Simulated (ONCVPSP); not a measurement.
# Tc: generating and testing an ONCV potential

Aim: build the potential from the settings below, then test how well it stands in for the atom: other configurations, scattering, ghost states and the plane-wave cutoff that it needs.

Method: ONCVPSP 4.0.1, PBEsol, scalar-relativistic.

## Step 1: The atom and the settings

The settings as typed:

| Quantity | Value |
| --- | --- |
| element | technetium (Tc, Z = 43) |
| type | optimised norm-conserving Vanderbilt (ONCV) |
| frozen core | [Ar] 3d10 |
| valence charge | 15 |
| reference configuration | 4s2 4p6 4d4 (charge +3) |
| partial waves | 4s: rc 1.00 bohr, ncon 4, nbas 8, qcut 5.8 1/bohr, 2 projectors, debl 1.3 Ha; 4p: rc 1.35 bohr, ncon 4, nbas 8, qcut 6.8 1/bohr, 2 projectors, debl 2.3 Ha; 4d: rc 1.30 bohr, ncon 5, nbas 8, qcut 6.9 1/bohr, 2 projectors, debl 1.9 Ha |
| local potential | polynomial inside 0.80 bohr (lpopt 3, dvloc0 6 Ha) |
| core correction | Teter function, fcfact 2.75, rcfact 1.4 |

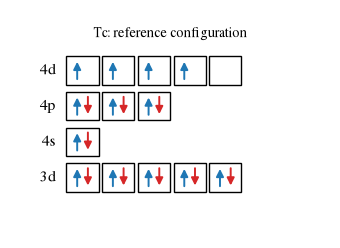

The outer shells as boxes. The arrows follow Hund's rule for the drawing; the calculation itself is spin-unpolarised.

An earlier all-electron run gives the scale for the radii.

All-electron outer shells of the reference configuration (PBEsol, scalar-relativistic, ld1.x):

```json
{"shell": "4s", "level (eV)": "-103.59", "outermost node (bohr)": "0.50", "outermost maximum (bohr)": "0.95"}
{"shell": "4p", "level (eV)": "-75.32", "outermost node (bohr)": "0.50", "outermost maximum (bohr)": "1.01"}
{"shell": "4d", "level (eV)": "-35.13", "outermost node (bohr)": "0.50", "outermost maximum (bohr)": "1.24"}
{"shell": "5s", "level (eV)": "-27.62", "outermost node (bohr)": "1.25", "outermost maximum (bohr)": "2.37"}
{"shell": "5p", "level (eV)": "-21.19", "outermost node (bohr)": "1.39", "outermost maximum (bohr)": "2.76"}
```

## Step 2: Generation

File Tc.dat:

```
# ATOM AND REFERENCE CONFIGURATION
# atsym  z   nc   nv     iexc    psfile
  Tc 43.00    6    3  -116133      upf
#
#   n    l    f
    1    0    2.00
    2    0    2.00
    2    1    6.00
    3    0    2.00
    3    1    6.00
    3    2   10.00
    4    0    2.00
    4    1    6.00
    4    2    4.00
#
# PSEUDOPOTENTIAL AND OPTIMIZATION
# lmax
    2
#
#   l,   rc,      ep,       ncon, nbas, qcut
    0    1.00    0.00    4    8    5.80
    1    1.35    0.00    4    8    6.80
    2    1.30    0.00    5    8    6.90
#
# LOCAL POTENTIAL
# lloc, lpopt,  rc(5),   dvloc0
    4    3    0.80    6.00
#
# VANDERBILT-KLEINMAN-BYLANDER PROJECTORs
# l, nproj, debl
    0    2    1.30
    1    2    2.30
    2    2    1.90
#
# MODEL CORE CHARGE
# icmod, fcfact, rcfact
    3    2.75    1.40
#
# LOG DERIVATIVE ANALYSIS
# epsh1, epsh2, depsh
   -5.00    5.00    0.04
#
# OUTPUT GRID
# rlmax, drl
    6.00    0.01
#
# TEST CONFIGURATIONS
# ncnf
    4
# nvcnf
#   n    l    f
    4
    4    0    2.00
    4    1    6.00
    4    2    5.00
    5    0    2.00
#
    4
    4    0    2.00
    4    1    6.00
    4    2    5.00
    5    0    1.00
#
    3
    4    0    2.00
    4    1    6.00
    4    2    5.00
#
    4
    4    0    2.00
    4    1    6.00
    4    2    4.00
    5    0    2.00
#
```

Launch:

```console
$ oncvpsp.x < Tc.dat > Tc.out
```

Output in Tc.out (without the consistency checks and plot data):

```text
ONCVPSP  (Optimized Norm-Conservinng Vanderbilt PSeudopotential)
scalar-relativistic version 4.0.1

#   n    l    f        energy (Ha)
    1    0    2.00    -7.6758333E+02
    2    0    2.00    -1.1049624E+02
    2    1    6.00    -9.9032005E+01
    3    0    2.00    -2.0173189E+01
    3    1    6.00    -1.6410610E+01
    3    2   10.00    -1.0317481E+01
    4    0    2.00    -3.8068093E+00
    4    1    6.00    -2.7680917E+00
    4    2    4.00    -1.2911236E+00

Reference configufation results
  iterations    24
  all-electron total energy (Ha)   -4.28144219D+03

Begin loop to  construct optimized pseudo wave functions
and semi-local pseudopoentials for all angular momenta

WARNING wellstate: negative energy specified for n= 5 l=  0
WARNING scattering state with energy  0.25000000
WARNING will be used for the first projector

   Wellstate for l =  0  n =  7
     eigenvalue =   0.2500
     asymptotic potential =   0.7500
     half-point radius =  5.3978

Calculating optimized projector #   1

 for l=   0

    Fraction of norm inside rc  0.470511
    Optimizing pswf for qcut=   5.80 a_B^-1,  ecut=  16.82 Ha
    Residual kinetic energy error=  4.71D-02 Ha

    Energy error per electron        Cutoff
         Ha          eV             Ha
         0.01000     0.27211       40.85
         0.00100     0.02721      148.45
         0.00010     0.00272      176.79
         0.00001     0.00027      229.03

Calculating optimized projector #   2

 for l=   0

    Fraction of norm inside rc  0.016991
    Optimizing pswf for qcut=   5.80 a_B^-1,  ecut=  16.82 Ha
    Residual kinetic energy error=  6.53D-03 Ha

    Energy error per electron        Cutoff
         Ha          eV             Ha
         0.01000     0.27211       15.19
         0.00100     0.02721       42.00
         0.00010     0.00272      202.18
         0.00001     0.00027      243.30

WARNING wellstate: negative energy specified for n= 5 l=  1
WARNING scattering state with energy  0.25000000
WARNING will be used for the first projector

   Wellstate for l =  1  n =  6
     eigenvalue =   0.2500
     asymptotic potential =   0.7500
     half-point radius =  2.9941

Calculating optimized projector #   1

 for l=   1

    Fraction of norm inside rc  0.716293
    Optimizing pswf for qcut=   6.81 a_B^-1,  ecut=  23.17 Ha
    Residual kinetic energy error=  1.08D-03 Ha

    Energy error per electron        Cutoff
         Ha          eV             Ha
         0.01000     0.27211       10.05
         0.00100     0.02721       23.73
         0.00010     0.00272      100.95
         0.00001     0.00027      119.55

Calculating optimized projector #   2

 for l=   1

    Fraction of norm inside rc  0.029459
    Optimizing pswf for qcut=   6.81 a_B^-1,  ecut=  23.17 Ha
    Residual kinetic energy error=  3.13D-04 Ha

    Energy error per electron        Cutoff
         Ha          eV             Ha
         0.01000     0.27211        8.52
         0.00100     0.02721       15.96
         0.00010     0.00272       29.81
         0.00001     0.00027       76.61

   Wellstate for l =  2  n =  6
     eigenvalue =   0.6089
     asymptotic potential =   1.1089
     half-point radius =  3.7104

Calculating optimized projector #   1

 for l=   2

    Fraction of norm inside rc  0.409198
    Optimizing pswf for qcut=   6.90 a_B^-1,  ecut=  23.77 Ha
    Residual kinetic energy error=  1.86D-03 Ha

    Energy error per electron        Cutoff
         Ha          eV             Ha
         0.01000     0.27211       18.70
         0.00100     0.02721       26.24
         0.00010     0.00272      101.55
         0.00001     0.00027      127.63

Calculating optimized projector #   2

 for l=   2

    Fraction of norm inside rc  0.050919
    Optimizing pswf for qcut=   6.90 a_B^-1,  ecut=  23.77 Ha
    Residual kinetic energy error=  1.27D-03 Ha

    Energy error per electron        Cutoff
         Ha          eV             Ha
         0.01000     0.27211       16.17
         0.00100     0.02721       24.92
         0.00010     0.00272       72.21
         0.00001     0.00027      156.94

Construct Vanderbilt / Kleinmman-Bylander projectors

B matrix Hermiticity error, ll=   0
   1   2    3.4056E-04

  Orthonormal projector coefficients  2.2323E+01  6.1725E+00

B matrix Hermiticity error, ll=   1
   1   2   -2.6071E-04

  Orthonormal projector coefficients  1.0176E+01  2.1866E+00

B matrix Hermiticity error, ll=   2
   1   2   -1.4228E-04

  Orthonormal projector coefficients  7.8820E+00  2.7880E+00

Model core correction analysis
  based on d2Exc/dn_idn_j

d2excae - all-electron derivatives

   -3.432376D-02   -3.096896D-02   -2.086737D-02
   -3.096919D-02   -2.940476D-02   -2.238329D-02
   -2.086753D-02   -2.238319D-02   -2.420917D-02

d2excps - pseudofunction derivatives with no core correction

   -4.012469D-02   -3.555456D-02   -2.350348D-02
   -3.555502D-02   -3.287531D-02   -2.423046D-02
   -2.350389D-02   -2.423042D-02   -2.525222D-02

rms 2nd derivative error    3.489107E-03

rmatch, rhocmatch    0.7224   13.4740

Teter function model core charge with specified parameters

d2excps - pseudofunction derivatives with core correction

   -3.460251D-02   -3.102409D-02   -2.155158D-02
   -3.102436D-02   -2.919276D-02   -2.269356D-02
   -2.155173D-02   -2.269340D-02   -2.455638D-02

rms 2nd derivative error    3.913024E-04

Pseudoatom total energy  -78.892904

Diagnostic tests using Vanderbilt-Kleinman-Bylander pseudopotentials
  1 or more projectors used as specified by nproj input data

   l    rcore       rmatch      e in        delta e   norm test  slope test

   0   1.0038410   1.0343198  -3.8068093  -0.0000553   1.0001629   1.0002552
   0   1.0038410   1.0343198   0.2500000   0.0000128   1.0006376   1.0006376

   1   1.3538294   1.3949346  -2.7680917  -0.0000182   1.0001357   1.0001633
   1   1.3538294   1.3949346   0.2500000   0.0000181   1.0004315   1.0004315

   2   1.3060989   1.3457549  -1.2911236   0.0000151   1.0000948   1.0001254
   2   1.3060989   1.3457549   0.6088764   0.0000167   1.0003146   1.0003146

 Testing for bound ghosts
   n   l    E NL Schr. Eq   E Basis Diag.   E Cutoff

   1   0       -3.806865       -3.805152    259.04

   2   1       -2.768110       -2.767985    165.15

   3   2       -1.291108       -1.282714    201.33

 Testing for highly-localized positive-energy ghosts
       l    <radius>/rc     E Basis Diag.   E Cutoff

       0        0.739287        6.889263    259.04  WARNING - GHOST(+)

Test configuration 0

   n   l     f        eae           eps        diff
   1   0  2.0000 -767.58333237
   2   0  2.0000 -110.49624298
   2   1  6.0000  -99.03200494
   3   0  2.0000  -20.17318862
   3   1  6.0000  -16.41060957
   3   2 10.0000  -10.31748079
   4   0  2.0000   -3.80680930   -3.80686460   -5.53D-05
   4   1  6.0000   -2.76809172   -2.76810987   -1.82D-05
   4   2  4.0000   -1.29112360   -1.29110849    1.51D-05

    Total energies and differences
      AE_ref= -4.28144219D+03  AE_tst= -4.28144219D+03  dif=  0.00D+00
      PS_ref= -7.88929042D+01  PS_tst= -7.88929042D+01  dif= -2.84D-14
      PSP excitation error=  2.84D-14

Test configuration 1

   n   l     f        eae           eps        diff
   1   0  2.0000 -766.44335260
   2   0  2.0000 -109.35741242
   2   1  6.0000  -97.89309351
   3   0  2.0000  -19.03907453
   3   1  6.0000  -15.27656580
   3   2 10.0000   -9.18308185
   4   0  2.0000   -2.69432318   -2.69450423   -1.81D-04
   4   1  6.0000   -1.66476089   -1.66473763    2.33D-05
   4   2  5.0000   -0.24514191   -0.24518362   -4.17D-05
   5   0  2.0000   -0.18674847   -0.18673825    1.02D-05

    Total energies and differences
      AE_ref= -4.28144219D+03  AE_tst= -4.28334315D+03  dif= -1.90D+00
      PS_ref= -7.88929042D+01  PS_tst= -8.07940989D+01  dif= -1.90D+00
      PSP excitation error=  2.40D-04

Test configuration 2

   n   l     f        eae           eps        diff
   1   0  2.0000 -766.72302414
   2   0  2.0000 -109.63392565
   2   1  6.0000  -98.16980861
   3   0  2.0000  -19.31625936
   3   1  6.0000  -15.55373531
   3   2 10.0000   -9.46001777
   4   0  2.0000   -2.97282263   -2.97312944   -3.07D-04
   4   1  6.0000   -1.94378563   -1.94385356   -6.79D-05
   4   2  5.0000   -0.51876032   -0.51880217   -4.19D-05
   5   0  1.0000   -0.42007012   -0.42007681   -6.69D-06

    Total energies and differences
      AE_ref= -4.28144219D+03  AE_tst= -4.28304194D+03  dif= -1.60D+00
      PS_ref= -7.88929042D+01  PS_tst= -8.04928418D+01  dif= -1.60D+00
      PSP excitation error=  1.92D-04

Test configuration 3

   n   l     f        eae           eps        diff
   1   0  2.0000 -767.04442633
   2   0  2.0000 -109.95079525
   2   1  6.0000  -98.48696843
   3   0  2.0000  -19.63370695
   3   1  6.0000  -15.87115593
   3   2 10.0000   -9.77713789
   4   0  2.0000   -3.29052546   -3.29101049   -4.85D-04
   4   1  6.0000   -2.26147630   -2.26168472   -2.08D-04
   4   2  5.0000   -0.82656679   -0.82661327   -4.65D-05

    Total energies and differences
      AE_ref= -4.28144219D+03  AE_tst= -4.28249655D+03  dif= -1.05D+00
      PS_ref= -7.88929042D+01  PS_tst= -7.99473441D+01  dif= -1.05D+00
      PSP excitation error=  8.45D-05

Test configuration 4

   n   l     f        eae           eps        diff
   1   0  2.0000 -766.87493546
   2   0  2.0000 -109.79649596
   2   1  6.0000  -98.33167443
   3   0  2.0000  -19.47424450
   3   1  6.0000  -15.71173630
   3   2 10.0000   -9.61901664
   4   0  2.0000   -3.11438011   -3.11422308    1.57D-04
   4   1  6.0000   -2.07782611   -2.07764282    1.83D-04
   4   2  4.0000   -0.62379124   -0.62387565   -8.44D-05
   5   0  2.0000   -0.46705563   -0.46702754    2.81D-05

    Total energies and differences
      AE_ref= -4.28144219D+03  AE_tst= -4.28291486D+03  dif= -1.47D+00
      PS_ref= -7.88929042D+01  PS_tst= -8.03657528D+01  dif= -1.47D+00
      PSP excitation error=  1.81D-04
```

It took 5.2 s on 1 thread of Intel Xeon Platinum 8488C, shared host.

The projector energies used in the s channel were -3.807, 0.250 Ha; the program set a typed value aside. The projector energies used in the p channel were -2.768, 0.250 Ha; the program set a typed value aside.

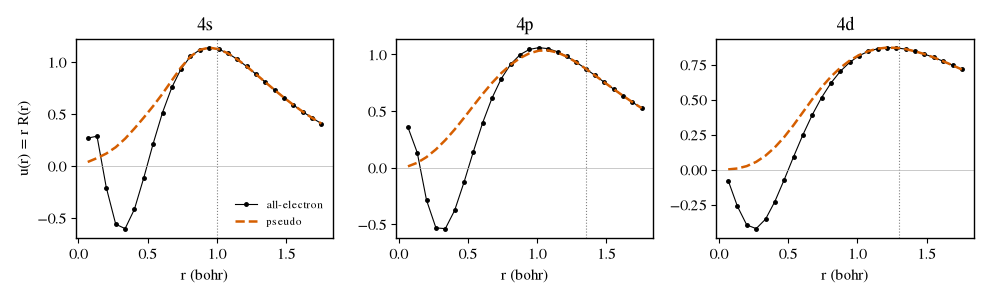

All-electron and pseudo partial waves (4s, 4p, 4d), with the matching radii dotted. The curves join 26 sampled radii, too few to resolve the innermost nodes.

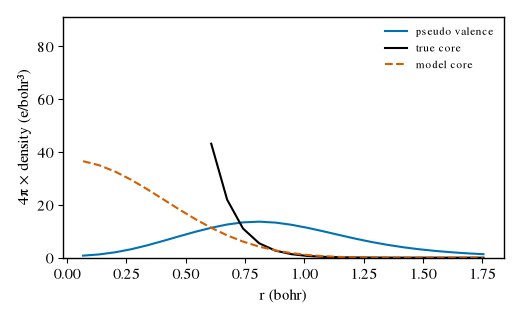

Valence density, true core and model core. The true core is left out near the nucleus, where the program caps it.

## Step 3: The configuration tests of the same run

Energies count from the reference configuration 4s2 4p6 4d4; the error is all-electron less pseudo.

```csv
valence configuration,charge,ΔE all-electron (eV),error AE − PS (meV)
4s2 4p6 4d5 5s2,0,-51.728,+6.5
4s2 4p6 4d5 5s1,+1,-43.531,+5.2
4s2 4p6 4d5,+2,-28.690,+2.3
4s2 4p6 4d4 5s2,+1,-40.073,+4.9
```

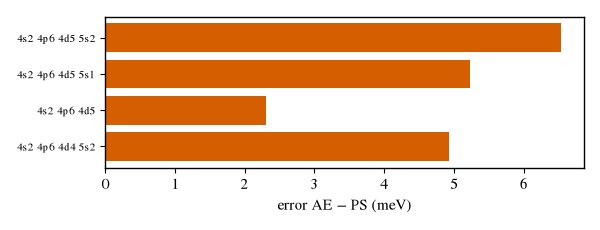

Error of the potential in each test configuration.

## Step 4: Scattering by logarithmic derivatives

Taken from the files of the generation run. The phase is arctan(r·R′/R) of the radial function R, unwrapped, with energies in Ha. A pole is an energy at which the radial function vanishes at the test radius. The pseudo phase is shifted by a multiple of π to meet the all-electron one at the reference energy. Levels narrower than the energy grid can be missing from the poles. The last column is the largest difference on the grid between −0.5 and +0.5 Ha.

| channel | radius (bohr) | reference (Ha) | poles AE | poles PS | window around the reference with phases within 0.05 rad (Ha) | largest difference near zero (rad) |
| --- | --- | --- | --- | --- | --- | --- |
| s | 1.02 | -3.81 | 3.81 | 3.73 | the whole range | 0.000 |
| p | 1.37 | -2.77 | -0.61 | -0.61 | below 4.5 | 0.000 |
| d | 1.32 | -1.29 | 2.14 | 2.14 | the whole range | 0.000 |

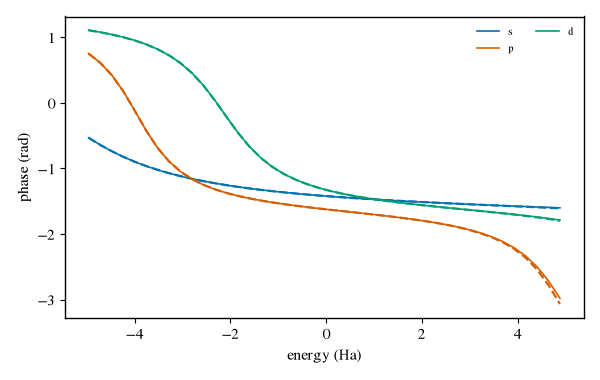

All-electron (solid) and pseudo (dashed) phases against energy.

## Step 5: Plane-wave cutoff and ghosts

From the same output: the cutoffs (Ha) at which the residual kinetic energy of the hardest occupied pseudo-wave falls to 1 and 0.1 mHa per electron are 148 Ha and 177 Ha.

The program's own ghost test: no bound ghost flagged; GHOST(+) flagged for s at 187.5 eV.

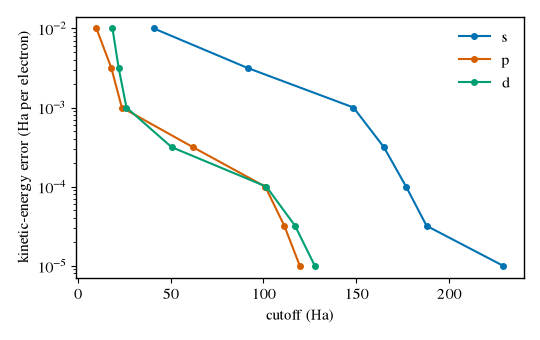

Convergence profile of the first projector's wave in each channel.

## Step 6: Outcome

```
                                                quantity                                     value
  cutoffs for 1 and 0.1 mHa per electron, occupied waves                         148 Ha and 177 Ha
                                            bound ghosts                                none found
                                          GHOST(+) flags                               s at 187 eV
                            largest test error (AE − PS)             +6.5 meV, for 4s2 4p6 4d5 5s2
largest phase difference near zero energy, channels read                                 0.000 rad
 rms error of d²Exc/dn², without and with the model core                         3.49 and 0.39 mHa
                 projector energies reset by the program  s: -3.807, 0.250 Ha; p: -2.768, 0.250 Ha
```

The worst unpolarised test, 4s2 4p6 4d5 5s2, is off by 6.5 meV on 51.7 eV; by total energies transferability rates as good. By its cutoff, 148 Ha for the looser tolerance, it is very hard. At the looser tolerance the 4s wave is the slowest; 4d needs 26 Ha. It is free of bound ghosts as far as tested. Near zero energy the phases of the channels with partial waves agree within 0.001 rad. The program also flags highly localised states, GHOST(+) (s).
